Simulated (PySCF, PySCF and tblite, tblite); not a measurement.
# C6H14B2O2: conformers and averaged spectra

Aim: find the conformers of C6H14B2O2 (`CB1CCCC[C@@H]1B(O)O`), weigh them, and average their properties.

Computed with tblite 0.8.0 (tight binding) and PySCF 2.14.0 (DFT, with response routines of our own); each step states its level. Atoms count from 0 throughout.

## 1. The starting structure

24 atoms, charge 0, multiplicity 1; geometry from: UFF geometry.

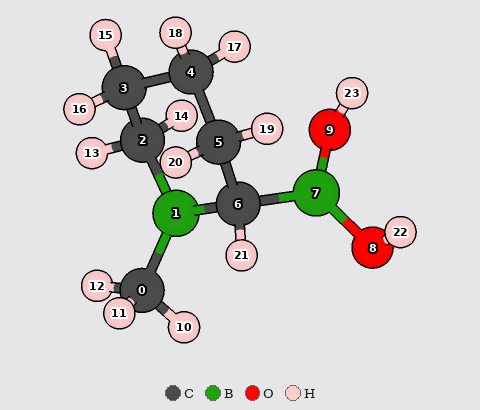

The starting geometry (carbon dark grey, boron green, oxygen red, hydrogen pink), atoms numbered.

## 2. GFN2-xTB relaxation, conformer 1

What the job is given:

```
{"job": {"xc": "GFN2-xTB", "basis": "xTB", "kind": "relax"}, "charge": 0, "multiplicity": 1}
C     -1.354200     2.347600    -0.002200
B     -0.709000     0.920200     0.191700
C     -1.544600    -0.322600     0.756400
C     -1.480000    -1.480600    -0.244800
C     -0.026600    -1.871500    -0.557800
C      0.732000    -0.700800    -1.225900
C      0.752200     0.599900    -0.384500
B      1.833000     0.564900     0.812800
O      2.891700     1.561300     0.853900
O      1.720900    -0.424600     1.889200
H     -0.757300     3.109400     0.528000
H     -1.395900     2.590500    -1.081700
H     -2.400800     2.366000     0.413300
H     -2.609000    -0.023700     0.902000
H     -1.137400    -0.624700     1.734100
H     -1.995100    -2.366800     0.220300
H     -2.016200    -1.219700    -1.170300
H      0.492500    -2.206100     0.357900
H     -0.032800    -2.728000    -1.261400
H      1.783500    -1.020000    -1.439500
H      0.254300    -0.473500    -2.198700
H      1.043800     1.437900    -1.047100
H      3.644900     1.163800     0.367000
H      2.298600    -1.179300     1.594900
```

Started as:

```console
OMP_NUM_THREADS=1 python ens_run.py task.json out
```

One launch serves the whole session.

The program printed:

```text
step      E/eV     max force
  0    -833.04415    2.737
  1    -833.32360    1.661
  2    -833.45366    0.885
  3    -833.48466    0.760
  4    -833.51449    0.342
  5    -833.52718    0.389
  6    -833.56357    0.698
  7    -833.60586    0.984
  8    -833.66349    1.212
  9    -833.74742    0.906
 10    -833.85921    0.774
 11    -833.91520    1.193
 12    -833.61727    4.398
 13    -833.99196    0.727
 14    -834.03081    0.702
 15    -833.99160    2.651
 16    -834.14950    0.612
 17    -834.18792    0.556
 18    -834.24073    1.419
 19    -834.28464    0.413
 20    -834.31546    0.335
 21    -834.34627    0.349
 22    -834.36277    0.298
 23    -834.38321    0.309
 24    -834.40386    0.273
 25    -834.41645    0.201
 26    -834.42246    0.130
 27    -834.42604    0.125
 28    -834.42924    0.098
 29    -834.43151    0.127
 30    -834.43340    0.104
 31    -834.43555    0.102
 32    -834.43860    0.113
 33    -834.44263    0.131
 34    -834.44729    0.164
 35    -834.45173    0.152
 36    -834.45564    0.115
 37    -834.45904    0.104
 38    -834.46191    0.099
 39    -834.46404    0.097
 40    -834.46567    0.107
 41    -834.46706    0.077
 42    -834.46830    0.073
 43    -834.46938    0.072
 44    -834.47041    0.073
 45    -834.47155    0.082
 46    -834.47299    0.105
 47    -834.47468    0.098
 48    -834.47643    0.093
 49    -834.47820    0.100
 50    -834.48015    0.089
 51    -834.48218    0.112
 52    -834.48427    0.123
 53    -834.48619    0.110
 54    -834.48793    0.086
 55    -834.48953    0.091
 56    -834.49115    0.089
 57    -834.49268    0.094
 58    -834.49424    0.082
 59    -834.49569    0.088
 60    -834.49703    0.066
 61    -834.49819    0.091
 62    -834.49923    0.072
 63    -834.50011    0.060
 64    -834.50083    0.053
 65    -834.50135    0.041
 66    -834.50177    0.064
 67    -834.50218    0.048
 68    -834.50256    0.049
 69    -834.50289    0.043
 70    -834.50321    0.046
 71    -834.50364    0.054
 72    -834.50431    0.075
 73    -834.50524    0.086
 74    -834.50640    0.072
 75    -834.50763    0.078
 76    -834.50890    0.089
 77    -834.51008    0.087
 78    -834.51123    0.078
 79    -834.51216    0.069
 80    -834.51298    0.057
 81    -834.51361    0.053
 82    -834.51430    0.056
 83    -834.51491    0.060
 84    -834.51553    0.046
 85    -834.51615    0.050
 86    -834.51686    0.057
 87    -834.51763    0.068
 88    -834.51849    0.078
 89    -834.51933    0.080
 90    -834.52031    0.086
 91    -834.52127    0.065
 92    -834.52229    0.069
 93    -834.52343    0.084
 94    -834.52480    0.089
 95    -834.52582    0.102
 96    -834.52715    0.107
 97    -834.52810    0.070
 98    -834.52939    0.068
 99    -834.53004    0.063
100    -834.53120    0.061
101    -834.53194    0.057
102    -834.53257    0.057
103    -834.53297    0.050
104    -834.53328    0.041
105    -834.53354    0.033
106    -834.53354    0.033
107    -834.53366    0.022
108    -834.53382    0.021
109    -834.53388    0.022
110    -834.53400    0.019
111    -834.53405    0.019
112    -834.53412    0.019
113    -834.53419    0.019
114    -834.53425    0.017
115    -834.53430    0.021
116    -834.53435    0.018
117    -834.53439    0.013
118    -834.53444    0.013
119    -834.53449    0.013
120    -834.53453    0.014
121    -834.53457    0.013
122    -834.53461    0.012
123    -834.53466    0.015
124    -834.53471    0.015
125    -834.53476    0.013
126    -834.53481    0.017
127    -834.53487    0.019
128    -834.53494    0.020
129    -834.53502    0.022
130    -834.53511    0.020
131    -834.53521    0.024
132    -834.53532    0.027
133    -834.53543    0.022
134    -834.53556    0.025
135    -834.53570    0.027
136    -834.53585    0.031
137    -834.53599    0.031
138    -834.53611    0.030
139    -834.53623    0.032
140    -834.53637    0.033
141    -834.53654    0.032
142    -834.53670    0.030
143    -834.53686    0.029
144    -834.53700    0.028
145    -834.53714    0.028
146    -834.53731    0.028
147    -834.53748    0.027
148    -834.53759    0.039
149    -834.53776    0.043
150    -834.53788    0.031
151    -834.53810    0.024
152    -834.53820    0.026
153    -834.53840    0.030
154    -834.53853    0.028
155    -834.53864    0.024
156    -834.53872    0.017
157    -834.53879    0.016
158    -834.53887    0.018
159    -834.53893    0.018
160    -834.53899    0.013
161    -834.53903    0.013
162    -834.53907    0.017
163    -834.53910    0.014
164    -834.53916    0.014
165    -834.53919    0.012
166    -834.53922    0.009
167    -834.53924    0.011
168    -834.53926    0.011
169    -834.53928    0.010
170    -834.53930    0.009
171    -834.53932    0.009
172    -834.53934    0.008
173    -834.53936    0.009
174    -834.53938    0.011
175    -834.53940    0.012
176    -834.53942    0.015
177    -834.53946    0.013
178    -834.53949    0.011
179    -834.53952    0.012
180    -834.53955    0.011
181    -834.53958    0.012
182    -834.53961    0.011
183    -834.53963    0.009
184    -834.53965    0.009
185    -834.53966    0.009
186    -834.53968    0.009
187    -834.53969    0.008
188    -834.53970    0.007
189    -834.53971    0.006
190    -834.53972    0.005
191    -834.53973    0.007
192    -834.53974    0.008
193    -834.53976    0.011
194    -834.53977    0.009
195    -834.53978    0.007
196    -834.53979    0.007
197    -834.53980    0.007
198    -834.53981    0.009
199    -834.53982    0.007
200    -834.53983    0.006
201    -834.53983    0.004
202    -834.53984    0.006
203    -834.53984    0.006
204    -834.53985    0.004
```

Run time: 1.4 s. Hardware: 1 thread of Arm Neoverse V2, shared host.

Gain 1.496 eV; displacement 0.55 Å root mean square.

## 3. GFN2-xTB relaxation, conformer 2

What the job is given:

```
{"job": {"xc": "GFN2-xTB", "basis": "xTB", "kind": "relax"}, "charge": 0, "multiplicity": 1}
C      0.082300     2.495500     0.324200
B     -0.334900     0.963000     0.188600
C     -1.863200     0.620600    -0.072100
C     -2.176700    -0.856300     0.127700
C     -1.195300    -1.766700    -0.619100
C      0.236400    -1.554100    -0.125200
C      0.737800    -0.108300    -0.368500
B      2.202200     0.116900     0.277800
O      2.764800    -0.857500     1.216300
O      2.971000     1.292100    -0.087600
H     -0.833200     3.122500     0.473500
H      0.746200     2.631700     1.195500
H      0.584000     2.828000    -0.591000
H     -2.109900     0.906800    -1.124900
H     -2.512200     1.235700     0.608400
H     -2.138300    -1.101600     1.234500
H     -3.208100    -1.070700    -0.211600
H     -1.482200    -2.832500    -0.468200
H     -1.251100    -1.549900    -1.710900
H      0.283900    -1.799800     0.968700
H      0.906700    -2.259200    -0.650300
H      0.825800     0.048600    -1.459700
H      3.260700    -1.490500     0.660700
H      3.491700     1.005700    -0.885700
```

The program printed:

```text
step      E/eV     max force
  0    -832.92106    2.484
  1    -833.23357    1.515
  2    -833.40361    0.880
  3    -833.44358    0.687
  4    -833.47346    0.306
  5    -833.48355    0.294
  6    -833.50884    0.423
  7    -833.53524    0.512
  8    -833.57514    0.647
  9    -833.62590    0.858
 10    -833.70300    0.925
 11    -833.78957    0.704
 12    -833.52458    3.496
 13    -833.88838    0.814
 14    -833.93516    0.708
 15    -833.87740    2.708
 16    -834.06262    0.600
 17    -834.11220    0.551
 18    -834.20855    1.800
 19    -834.28509    0.527
 20    -834.33348    0.308
 21    -834.36993    0.298
 22    -834.38609    0.277
 23    -834.40361    0.204
 24    -834.41287    0.176
 25    -834.41892    0.145
 26    -834.42349    0.129
 27    -834.42807    0.131
 28    -834.43175    0.108
 29    -834.43430    0.092
 30    -834.43625    0.095
 31    -834.43822    0.092
 32    -834.44019    0.091
 33    -834.44200    0.099
 34    -834.44377    0.101
 35    -834.44589    0.104
 36    -834.44850    0.116
 37    -834.45105    0.100
 38    -834.45297    0.086
 39    -834.45454    0.082
 40    -834.45636    0.099
 41    -834.45867    0.112
 42    -834.46095    0.108
 43    -834.46270    0.084
 44    -834.46397    0.079
 45    -834.46543    0.079
 46    -834.46724    0.102
 47    -834.46926    0.108
 48    -834.47092    0.079
 49    -834.47222    0.072
 50    -834.47327    0.071
 51    -834.47418    0.064
 52    -834.47497    0.061
 53    -834.47573    0.057
 54    -834.47654    0.055
 55    -834.47748    0.065
 56    -834.47848    0.066
 57    -834.47943    0.059
 58    -834.48024    0.055
 59    -834.48100    0.064
 60    -834.48176    0.055
 61    -834.48260    0.055
 62    -834.48344    0.055
 63    -834.48424    0.057
 64    -834.48500    0.055
 65    -834.48581    0.070
 66    -834.48662    0.065
 67    -834.48737    0.060
 68    -834.48797    0.054
 69    -834.48849    0.051
 70    -834.48901    0.056
 71    -834.48960    0.047
 72    -834.49022    0.061
 73    -834.49093    0.063
 74    -834.49178    0.065
 75    -834.49270    0.060
 76    -834.49351    0.053
 77    -834.49427    0.065
 78    -834.49513    0.064
 79    -834.49627    0.109
 80    -834.49750    0.087
 81    -834.49885    0.071
 82    -834.49999    0.069
 83    -834.50117    0.085
 84    -834.50231    0.095
 85    -834.50347    0.077
 86    -834.50440    0.059
 87    -834.50517    0.049
 88    -834.50568    0.052
 89    -834.50617    0.067
 90    -834.50653    0.047
 91    -834.50696    0.029
 92    -834.50696    0.029
 93    -834.50704    0.023
 94    -834.50717    0.022
 95    -834.50725    0.021
 96    -834.50737    0.023
 97    -834.50748    0.025
 98    -834.50759    0.025
 99    -834.50770    0.024
100    -834.50781    0.024
101    -834.50791    0.025
102    -834.50802    0.025
103    -834.50812    0.022
104    -834.50821    0.019
105    -834.50829    0.016
106    -834.50835    0.016
107    -834.50842    0.021
108    -834.50848    0.016
109    -834.50853    0.012
110    -834.50857    0.013
111    -834.50861    0.020
112    -834.50866    0.019
113    -834.50871    0.014
114    -834.50875    0.011
115    -834.50878    0.017
116    -834.50882    0.020
117    -834.50886    0.012
118    -834.50889    0.013
119    -834.50892    0.013
120    -834.50896    0.019
121    -834.50900    0.018
122    -834.50904    0.013
123    -834.50908    0.014
124    -834.50911    0.016
125    -834.50916    0.024
126    -834.50923    0.024
127    -834.50932    0.021
128    -834.50941    0.018
129    -834.50948    0.017
130    -834.50956    0.021
131    -834.50966    0.025
132    -834.50977    0.024
133    -834.50986    0.019
134    -834.50993    0.021
135    -834.50999    0.016
136    -834.51005    0.017
137    -834.51009    0.011
138    -834.51012    0.014
139    -834.51015    0.014
140    -834.51018    0.014
141    -834.51022    0.013
142    -834.51025    0.012
143    -834.51027    0.010
144    -834.51030    0.014
145    -834.51034    0.016
146    -834.51037    0.012
147    -834.51041    0.014
148    -834.51044    0.010
149    -834.51047    0.013
150    -834.51049    0.010
151    -834.51050    0.009
152    -834.51051    0.009
153    -834.51053    0.012
154    -834.51056    0.017
155    -834.51059    0.014
156    -834.51063    0.015
157    -834.51066    0.013
158    -834.51069    0.015
159    -834.51073    0.016
160    -834.51076    0.011
161    -834.51078    0.012
162    -834.51081    0.013
163    -834.51086    0.020
164    -834.51090    0.020
165    -834.51094    0.012
166    -834.51096    0.010
167    -834.51097    0.013
168    -834.51100    0.016
169    -834.51103    0.015
170    -834.51106    0.012
171    -834.51109    0.011
172    -834.51111    0.012
173    -834.51113    0.015
174    -834.51115    0.012
175    -834.51117    0.012
176    -834.51119    0.011
177    -834.51121    0.011
178    -834.51122    0.009
179    -834.51124    0.007
180    -834.51125    0.008
181    -834.51125    0.006
182    -834.51126    0.005
183    -834.51127    0.005
184    -834.51127    0.006
185    -834.51128    0.005
186    -834.51128    0.004
```

It took 1.3 s on 1 thread of Arm Neoverse V2, shared host.

Relaxing gained 1.590 eV and moved the atoms by 0.47 Å on average (rms).

(Continued in part 2 of 4.)
